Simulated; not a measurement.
## Geometry relaxation of TiCdC6N6 (part 1 of 3)

The run: geometry relaxation of TiCdC6N6 (14 atoms in the cell). Method and program: DFT PBE, scalar-relativistic, plane waves, PAW, spin-polarised.

The structure was made by a generator, so it may or may not be a known phase.

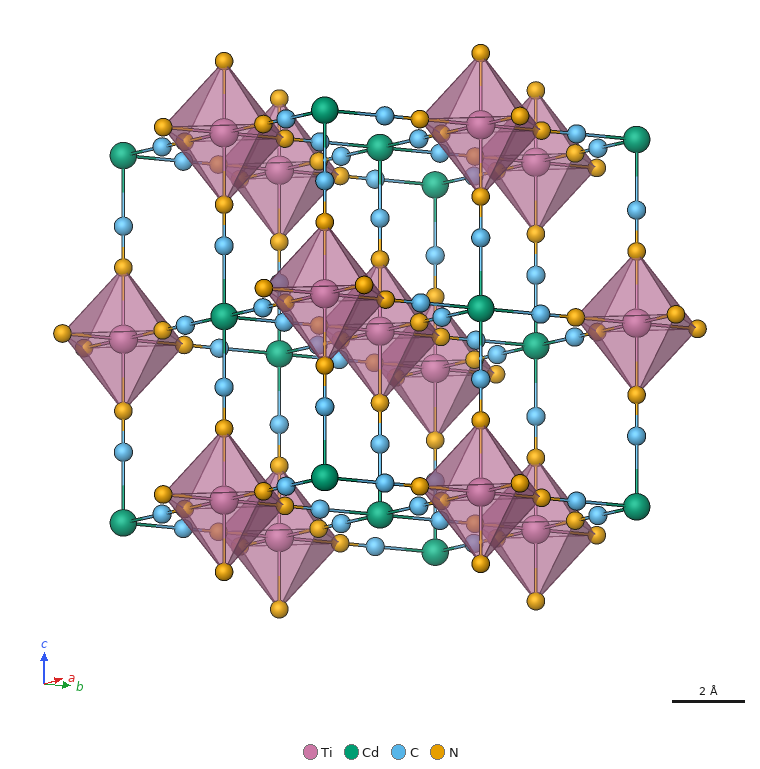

*The structure as given in the input (polyhedral view of the cell 4 times as large as that of the calculation, set on its symmetry axes, seen at an oblique angle; polyhedra are completed across the faces of the cell).*

### Input
```yaml
crystal:
  lattice:
    - [0.0, 5.201, 5.201]
    - [5.201, 0.0, 5.201]
    - [5.201, 5.201, 0.0]
  atoms:
    - { symbol: Ti, position: [0.5, 0.5, 0.5], spin: 1.0 }
    - { symbol: Cd, position: [0.0, 0.0, 0.0] }
    - { symbol: C, position: [0.80763315, 0.19236685, 0.19236685] }
    - { symbol: C, position: [0.19236685, 0.80763315, 0.19236685] }
    - { symbol: C, position: [0.19236685, 0.19236685, 0.80763315] }
    - { symbol: C, position: [0.19236685, 0.80763315, 0.80763315] }
    - { symbol: C, position: [0.80763315, 0.19236685, 0.80763315] }
    - { symbol: C, position: [0.80763315, 0.80763315, 0.19236685] }
    - { symbol: "N", position: [0.69515478, 0.30484522, 0.30484522] }
    - { symbol: "N", position: [0.30484522, 0.69515478, 0.30484522] }
    - { symbol: "N", position: [0.30484522, 0.30484522, 0.69515478] }
    - { symbol: "N", position: [0.30484522, 0.69515478, 0.69515478] }
    - { symbol: "N", position: [0.69515478, 0.30484522, 0.69515478] }
    - { symbol: "N", position: [0.69515478, 0.69515478, 0.30484522] }
basis:
  ecutwfc: 420
kpoints:
  mp_grid: { grid: [4, 4, 4] }
hamiltonian:
  xc: pbe
scf:
  occupations: { method: gaussian, width: 0.1 }
  lower_state_search: "off"
output:
  forces: true
  stress: true
  eigenvalues: true
  populations: true
magnetization:
  spin_polarized: true
relax:
  adjacent_minimum: "off"
  f_tol: 0.04
  max_steps: 70
  cell: { stress_tol: 0.4 }
```

Run on 1 thread of Intel Xeon (Granite Rapids), 16 GiB of memory available, shared host.

Command:
```bash
dft run input.yaml --threads 1 --pin off --max-ram 2560MiB --backend cpu --events-out ev --progress --plain --runs-dir out
```

### What the program printed
```
Engine: dft, x86_64-unknown-linux-gnu
Pseudopotentials: kind: paw
Pseudopotential: Ti, paw, valence charge 12, recommended cutoff 420 eV (normal), Ti.paw
Pseudopotential: Cd, paw, valence charge 20, recommended cutoff 420 eV (normal), Cd.paw
Pseudopotential: C, paw, valence charge 4, recommended cutoff 420 eV (normal), C.paw
Pseudopotential: N, paw, valence charge 5, recommended cutoff 420 eV (normal), N.paw
Functional definition: PBE
  parameter kappa = 0.804
  parameter beta = 0.06672455060314922
  exchange = pbe_x(kappa = kappa, mu = beta*pi^2/3)
  correlation = pbe_c(beta = beta)
Crystal: 14 atoms, lattice volume = 281.378 Å³
Basis set: ecut = 420 eV, 5577 PW (Γ), exchange–correlation on 100×100×100 points (8 copies of the dense FFT grid, shifted against one another)
Bands: 58, of which v1, the nominal top of the filled ones, is band 43 counted from 1 (42 counted from 0)
Symmetry: 48 space group operations
Space group: Fm-3m (ITA 225), of the structure as read, at distance tolerance 6.6e-5 Å
Magnetic group: BNS 225.116 (UNI 1618), of the structure as read, at distance tolerance 6.6e-5 Å
k-points: 8 of 64
Non-local potential: Ti, projectors of the file, l = 0: 3, l = 1: 2, l = 2: 3, l = 3: 1
Non-local potential: Cd, projectors of the file, l = 0: 3, l = 1: 2, l = 2: 2, l = 3: 1
Non-local potential: C, projectors of the file, l = 0: 2, l = 1: 2, l = 2: 1
Non-local potential: N, projectors of the file, l = 0: 2, l = 1: 2, l = 2: 1
PAW form: soft (Blöchl's): semilocal exchange-correlation on the pseudo side does not see the compensation charge
PAW one-centre angular grid: Ti, 590 points (default); XC on 64 Gauss nodes
PAW one-centre angular grid: Cd, 590 points (default); XC on 64 Gauss nodes
PAW one-centre angular grid: C, 110 points (default); XC on 64 Gauss nodes
PAW one-centre angular grid: N, 110 points (default); XC on 64 Gauss nodes
Initial density: superposition of atomic densities (chi_scale 0.1, normalization cell, long waves kept (reshape's long-wave potential 0.17 eV rms))
Starting moments: Σ|m| = 1 μB on 1 of 14 sites
Initial wavefunctions: pseudopotential atomic-orbital guess
Functional: x = pbe(κ = 0.804, μ = 0.2195149727645171), c = pbe(β = 0.06672455060314922)
SCF iter   1: F=—  HF=-14563.318667 eV  |F-HF|=—  |Δ(HF+E_count)|=         —  Δρ=5.51e-2 (↑5.51e-2 ↓5.07e-2)  dr2=3.01e1  dr2_m=6.11e-1  M=0.000 μB ∫|m|=0.190 μB  β_m=0.30  ethr=3.10e-3  ⟨swp⟩=5.0  Hψ=3642  notcnv=0  defer=20
preconditioner: auto → Resta (q_TF=auto, 2.239 Å⁻¹)  ε∞=3.3  [insulator: Δε(μ)=1.867 eV  Ē_g=12.240 eV  σ=0.100 eV  W_gap=1.00  n_scr=58 (ndim 8)  ℏωp=18.5 eV  f_vac=0.298  D(μ)=0.00/eV (n_scr^D=0)  ε∞_Penn≈3.3]
spin=Collinear: Resta preconditioning applied to the charge; magnetization (m = ρ↑ − ρ↓) channel mixes plain (no charge-response kernel on spin).
SCF iter   2: F=—  HF=-14557.262044 eV  |F-HF|=—  |Δ(HF+E_count)|=    6.06e0  Δρ=3.70e-2 (↑3.70e-2 ↓2.88e-2)  dr2=1.51e1  dr2_m=1.86e-1  M=1.500 μB ∫|m|=1.565 μB  β_m=1.00  ethr=3.10e-3  ⟨swp⟩=3.0  Hψ=1891  notcnv=0  defer=157
preconditioner: auto → none  [metal: Δε(μ)=0.002 eV  Ē_g=11.399 eV  σ=0.100 eV  W_gap=0.01  n_scr=58 (ndim 8)  ℏωp=18.5 eV  f_vac=0.304  D(μ)=27.10/eV (n_scr^D=330)]
SCF iter   3: F=—  HF=-14558.055288 eV  |F-HF|=—  |Δ(HF+E_count)|=   7.93e-1  Δρ=4.37e-2 (↑4.37e-2 ↓2.63e-2)  dr2=2.22e1  dr2_m=8.05e-1  M=0.000 μB ∫|m|=0.209 μB  β_m=0.30  ethr=3.10e-3  ⟨swp⟩=2.9  Hψ=1940  notcnv=0  defer=94
SCF iter   4: F=—  HF=-14554.822948 eV  |F-HF|=—  |Δ(HF+E_count)|=    3.23e0  Δρ=2.89e-2 (↑2.89e-2 ↓8.95e-3)  dr2=6.56e0  dr2_m=3.96e-1  M=0.000 μB ∫|m|=0.181 μB  β_m=0.30  ethr=3.10e-3  ⟨swp⟩=3.0  Hψ=1782  notcnv=0  defer=140
SCF iter   5: F=—  HF=-14554.036870 eV  |F-HF|=—  |Δ(HF+E_count)|=   7.86e-1  Δρ=2.02e-2 (↑2.02e-2 ↓6.50e-3)  dr2=3.63e0  dr2_m=1.94e-1  M=0.002 μB ∫|m|=0.163 μB  β_m=0.30  ethr=3.10e-3  ⟨swp⟩=2.1  Hψ=1172  notcnv=0  defer=134
SCF iter   6: F=—  HF=-14556.617655 eV  |F-HF|=—  |Δ(HF+E_count)|=    2.58e0  Δρ=7.34e-2 (↑7.34e-2 ↓4.28e-2)  dr2=8.11e1  dr2_m=9.20e-1  M=1.981 μB ∫|m|=2.041 μB  β_m=1.00  ethr=3.10e-3  ⟨swp⟩=3.2  Hψ=2730  notcnv=0  defer=113
SCF iter   7: F=—  HF=-14553.663459 eV  |F-HF|=—  |Δ(HF+E_count)|=    2.95e0  Δρ=1.65e-2 (↑1.21e-2 ↓1.65e-2)  dr2=4.70e0  dr2_m=6.57e-2  M=2.155 μB ∫|m|=2.328 μB  β_m=0.30  ethr=3.10e-3  ⟨swp⟩=2.9  Hψ=1645  notcnv=0  defer=112
SCF iter   8: F=—  HF=-14553.889055 eV  |F-HF|=—  |Δ(HF+E_count)|=   2.26e-1  Δρ=2.92e-2 (↑2.92e-2 ↓1.24e-2)  dr2=3.89e0  dr2_m=9.00e-1  M=0.016 μB ∫|m|=0.361 μB  β_m=0.30  ethr=3.10e-3  ⟨swp⟩=2.2  Hψ=1189  notcnv=0  defer=112
SCF iter   9: F=—  HF=-14553.970591 eV  |F-HF|=—  |Δ(HF+E_count)|=   8.15e-2  Δρ=2.41e-2 (↑2.41e-2 ↓8.41e-3)  dr2=3.61e0  dr2_m=4.68e-1  M=0.008 μB ∫|m|=0.284 μB  β_m=0.30  ethr=3.10e-3  ⟨swp⟩=1.2  Hψ=859  notcnv=0  defer=112
SCF iter  10: F=—  HF=-14553.760498 eV  |F-HF|=—  |Δ(HF+E_count)|=   2.10e-1  Δρ=1.56e-2 (↑1.56e-2 ↓4.88e-3)  dr2=1.61e0  dr2_m=1.77e-1  M=0.215 μB ∫|m|=0.409 μB  β_m=0.30  ethr=3.10e-3  ⟨swp⟩=2.1  Hψ=1048  notcnv=0  defer=112
SCF iter  11: F=—  HF=-14553.694738 eV  |F-HF|=—  |Δ(HF+E_count)|=   6.58e-2  Δρ=2.50e-3 (↑1.57e-3 ↓2.50e-3)  dr2=1.36e-2  dr2_m=9.84e-3  M=0.941 μB ∫|m|=1.066 μB  β_m=1.00  ethr=1.87e-3  ⟨swp⟩=2.1  Hψ=1127  notcnv=0  defer=95
SCF iter  12: F=—  HF=-14553.704964 eV  |F-HF|=—  |Δ(HF+E_count)|=   1.02e-2  Δρ=2.01e-3 (↑1.83e-3 ↓2.01e-3)  dr2=1.38e-3  dr2_m=9.24e-3  M=1.143 μB ∫|m|=1.283 μB  β_m=0.30  ethr=1.58e-5  ⟨swp⟩=2.2  Hψ=1206  notcnv=0  defer=98
SCF iter  13: F=—  HF=-14553.716964 eV  |F-HF|=—  |Δ(HF+E_count)|=   1.20e-2  Δρ=5.28e-3 (↑5.28e-3 ↓1.37e-3)  dr2=2.25e-1  dr2_m=1.47e-2  M=0.834 μB ∫|m|=1.001 μB  β_m=0.30  ethr=1.61e-6  ⟨swp⟩=2.1  Hψ=1490  notcnv=0  defer=98
Mixer restart at iter 13: flushing history
spin-set hold released at iteration 13 (site moments contracting): the magnetisation degrees of freedom join the quasi-Newton model from the next iteration; the mixer history was flushed
SCF iter  14: F=—  HF=-14554.388886 eV  |F-HF|=—  |Δ(HF+E_count)|=   6.72e-1  Δρ=5.73e-2 (↑5.73e-2 ↓2.51e-2)  dr2=3.29e1  dr2_m=1.80e0  M=3.555 μB ∫|m|=3.652 μB  β_m=0.12  ethr=1.61e-6  ⟨swp⟩=4.1  Hψ=2971  notcnv=0  defer=89  recentre
SCF iter  15: F=—  HF=-14553.712471 eV  |F-HF|=—  |Δ(HF+E_count)|=   6.76e-1  Δρ=3.09e-3 (↑3.09e-3 ↓4.08e-4)  dr2=5.33e-2  dr2_m=6.64e-3  M=1.023 μB ∫|m|=1.182 μB  β_m=0.05  ethr=1.61e-6  ⟨swp⟩=3.8  Hψ=2878  notcnv=0  defer=74
SCF iter  16: F=—  HF=-14553.712036 eV  |F-HF|=—  |Δ(HF+E_count)|=   4.35e-4  Δρ=1.78e-3 (↑1.78e-3 ↓1.58e-3)  dr2=9.33e-4  dr2_m=7.05e-3  M=1.192 μB ∫|m|=1.346 μB  β_m=0.29  ethr=1.61e-6  ⟨swp⟩=1.7  Hψ=1000  notcnv=0  defer=73
SCF iter  17: F=—  HF=-14553.710631 eV  |F-HF|=—  |Δ(HF+E_count)|=   1.40e-3  Δρ=2.79e-3 (↑2.79e-3 ↓8.30e-4)  dr2=3.34e-2  dr2_m=7.15e-3  M=1.035 μB ∫|m|=1.186 μB  β_m=0.16  ethr=1.08e-6  ⟨swp⟩=2.3  Hψ=1343  notcnv=0  defer=73  recentre
SCF iter  18: F=—  HF=-14553.710389 eV  |F-HF|=—  |Δ(HF+E_count)|=   2.43e-4  Δρ=2.78e-3 (↑2.78e-3 ↓7.52e-4)  dr2=3.28e-2  dr2_m=6.95e-3  M=1.040 μB ∫|m|=1.192 μB  β_m=0.34  ethr=1.08e-6  ⟨swp⟩=1.0  Hψ=845  notcnv=0  defer=73
SCF iter  19: F=—  HF=-14553.711445 eV  |F-HF|=—  |Δ(HF+E_count)|=   1.06e-3  Δρ=3.23e-3 (↑3.23e-3 ↓7.18e-4)  dr2=5.90e-2  dr2_m=7.75e-3  M=0.979 μB ∫|m|=1.132 μB  β_m=0.46  ethr=1.08e-6  ⟨swp⟩=1.6  Hψ=966  notcnv=0  defer=73
SCF iter  20: F=—  HF=-14553.712102 eV  |F-HF|=—  |Δ(HF+E_count)|=   6.57e-4  Δρ=3.15e-3 (↑3.15e-3 ↓7.24e-4)  dr2=5.80e-2  dr2_m=7.41e-3  M=0.992 μB ∫|m|=1.148 μB  β_m=0.04  ethr=1.08e-6  ⟨swp⟩=1.0  Hψ=845  notcnv=0  defer=73
SCF iter  21: F=—  HF=-14553.715324 eV  |F-HF|=—  |Δ(HF+E_count)|=   3.22e-3  Δρ=4.37e-3 (↑4.37e-3 ↓6.48e-4)  dr2=1.55e-1  dr2_m=9.30e-3  M=0.883 μB ∫|m|=1.052 μB  β_m=0.01  ethr=1.08e-6  ⟨swp⟩=2.6  Hψ=1364  notcnv=0  defer=73  recentre
SCF iter  22: F=—  HF=-14553.712632 eV  |F-HF|=—  |Δ(HF+E_count)|=   2.69e-3  Δρ=3.10e-3 (↑3.10e-3 ↓6.23e-4)  dr2=5.72e-2  dr2_m=6.93e-3  M=1.001 μB ∫|m|=1.158 μB  β_m=0.02  ethr=1.08e-6  ⟨swp⟩=1.8  Hψ=996  notcnv=0  defer=73
SCF iter  23: F=—  HF=-14553.713724 eV  |F-HF|=—  |Δ(HF+E_count)|=   1.09e-3  Δρ=1.86e-3 (↑1.79e-3 ↓1.86e-3)  dr2=1.38e-4  dr2_m=8.54e-3  M=1.221 μB ∫|m|=1.374 μB  β_m=0.04  ethr=1.08e-6  ⟨swp⟩=2.2  Hψ=1382  notcnv=0  defer=73
SCF iter  24: F=—  HF=-14553.718228 eV  |F-HF|=—  |Δ(HF+E_count)|=   4.50e-3  Δρ=1.70e-3 (↑1.70e-3 ↓1.70e-3)  dr2=7.81e-3  dr2_m=6.44e-3  M=1.343 μB ∫|m|=1.525 μB  β_m=0.06  ethr=1.61e-7  ⟨swp⟩=3.1  Hψ=1857  notcnv=0  defer=73
SCF iter  25: F=—  HF=-14553.719130 eV  |F-HF|=—  |Δ(HF+E_count)|=   9.01e-4  Δρ=1.13e-3 (↑1.13e-3 ↓6.03e-4)  dr2=8.61e-3  dr2_m=1.22e-3  M=1.216 μB ∫|m|=1.437 μB  β_m=0.08  ethr=1.61e-7  ⟨swp⟩=3.1  Hψ=1837  notcnv=0  defer=73
SCF iter  26: F=—  HF=-14553.719675 eV  |F-HF|=—  |Δ(HF+E_count)|=   5.45e-4  Δρ=7.84e-4 (↑7.84e-4 ↓6.13e-4)  dr2=2.25e-3  dr2_m=9.65e-4  M=1.266 μB ∫|m|=1.494 μB  β_m=0.54  ethr=1.61e-7  ⟨swp⟩=2.0  Hψ=1315  notcnv=0  defer=73
SCF iter  27: F=—  HF=-14553.721122 eV  |F-HF|=—  |Δ(HF+E_count)|=   1.45e-3  Δρ=3.93e-4 (↑3.93e-4 ↓3.58e-4)  dr2=1.49e-4  dr2_m=3.19e-4  M=1.326 μB ∫|m|=1.564 μB  β_m=0.74  ethr=1.61e-7  ⟨swp⟩=2.6  Hψ=1568  notcnv=0  defer=73
SCF iter  28: F=—  HF=-14553.721657 eV  |F-HF|=—  |Δ(HF+E_count)|=   5.35e-4  Δρ=4.97e-4 (↑4.97e-4 ↓3.78e-4)  dr2=2.55e-3  dr2_m=2.83e-4  M=1.380 μB ∫|m|=1.626 μB  β_m=0.47  ethr=1.61e-7  ⟨swp⟩=2.8  Hψ=1711  notcnv=0  defer=73  recentre
SCF iter  29: F=—  HF=-14553.721554 eV  |F-HF|=—  |Δ(HF+E_count)|=   1.02e-4  Δρ=5.68e-5 (↑5.68e-5 ↓5.19e-5)  dr2=6.67e-6  dr2_m=6.40e-6  M=1.348 μB ∫|m|=1.598 μB  β_m=0.63  ethr=1.61e-7  ⟨swp⟩=2.0  Hψ=1422  notcnv=0  defer=73
SCF iter  30: F=—  HF=-14553.721255 eV  |F-HF|=—  |Δ(HF+E_count)|=   2.99e-4  Δρ=1.19e-5 (↑1.11e-5 ↓1.19e-5)  dr2=2.92e-7  dr2_m=2.79e-7  M=1.353 μB ∫|m|=1.605 μB  β_m=0.79  ethr=7.75e-9  ⟨swp⟩=2.0  Hψ=1594  notcnv=0  defer=75
SCF iter  31: F=—  HF=-14553.721256 eV  |F-HF|=—  |Δ(HF+E_count)|=   3.38e-7  Δρ=9.32e-6 (↑9.32e-6 ↓4.19e-6)  dr2=7.48e-7  dr2_m=6.24e-8  M=1.354 μB ∫|m|=1.606 μB  β_m=0.79  ethr=3.39e-10  ⟨swp⟩=2.4  Hψ=1577  notcnv=0  defer=75
iter 32 did not close the SCF: its close was put off for a magnetic moment that had not settled (scf_convergence_deferred on its scf_iter line)
SCF iter  32: F=-14553.721256 eV  HF=-14553.721256 eV  |F-HF|=2.69e-8  |Δ(HF+E_count)|=   1.78e-8  Δρ=2.19e-6 (↑2.19e-6 ↓7.29e-7)  dr2=2.88e-8  dr2_m=2.02e-9  M=1.353 μB ∫|m|=1.606 μB  β_m=0.67  ethr=1.16e-10  ⟨swp⟩=9.9  Hψ=3999  notcnv=0
SCF iter  33: F=-14553.721256 eV  HF=-14553.721256 eV  |F-HF|=3.58e-9  |Δ(HF+E_count)|=   2.39e-9  Δρ=6.50e-7 (↑3.94e-7 ↓6.50e-7)  dr2=4.06e-9  dr2_m=3.47e-10  M=1.353 μB ∫|m|=1.605 μB  ethr=3.34e-11  ⟨swp⟩=2.1  Hψ=2484  notcnv=0
SCF 1 converged in 33 iterations: F = -14553.721256 eV  dr2 = 4.06e-9
  greatest PAW one-centre occupation: 1.000 electrons in one spin orbital (limit 2), on the Cd atom at site 1 (counted from 0), in its partial waves of l = 0
relax step   1: F+E_penalty+E_count = -14553.72125570 eV  Δ(F+E_penalty+E_count) = +0.000e0 eV  max|allowed force component| = 4.894e0 eV/Å  Δτ_max = 0.0000 Å  P = +13.758 GPa  Ω = 281.378 Å³  (33 SCF iters, dr2 threshold 1.00e-7 eV, accepted)
Crystal: 14 atoms, lattice volume = 324.499 Å³
Basis set: ecut = 420 eV, 6375 PW (Γ), exchange–correlation on 100×100×100 points (8 copies of the dense FFT grid, shifted against one another)
Initial density: handed on by an earlier stage of this run
Starting moments: Σ|m| = 1 μB on 1 of 14 sites; this step starts from the density that it was given
Initial wavefunctions: those handed on with the density
```

Time and hardware: the PBE cell relaxation behind this (14 atoms in its input) took 92 s of wall time on one thread of Intel Xeon 6975P-C (Granite Rapids). The machine was shared, and the program was a development build.
